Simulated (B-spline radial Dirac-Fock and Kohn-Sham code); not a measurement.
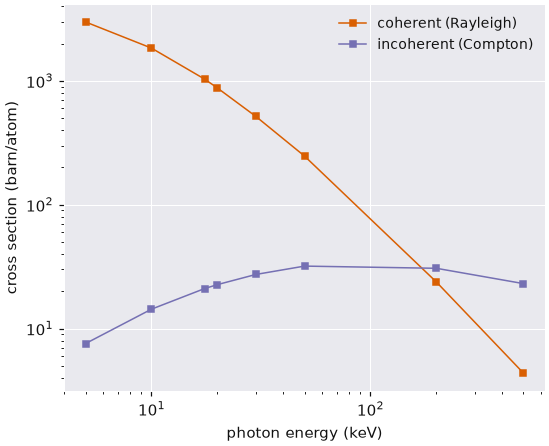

Coherent and incoherent photon scattering cross sections against photon energy, computed at the marked points and joined by straight lines. The figure is for astatine in charge state +3 (At³⁺) ([Xe] 4f14 5d10 6s2 6p2). Method: Thomson × f² and Klein–Nishina × S on Dirac–Fock densities, without anomalous dispersion (computed with a B-spline radial atomic code).

What are the two cross sections at 17.48 keV?

Coherent 1030 b, incoherent 21.0 b.

Where does Compton scattering overtake Rayleigh scattering?

Between 50.0 keV and 200 keV.
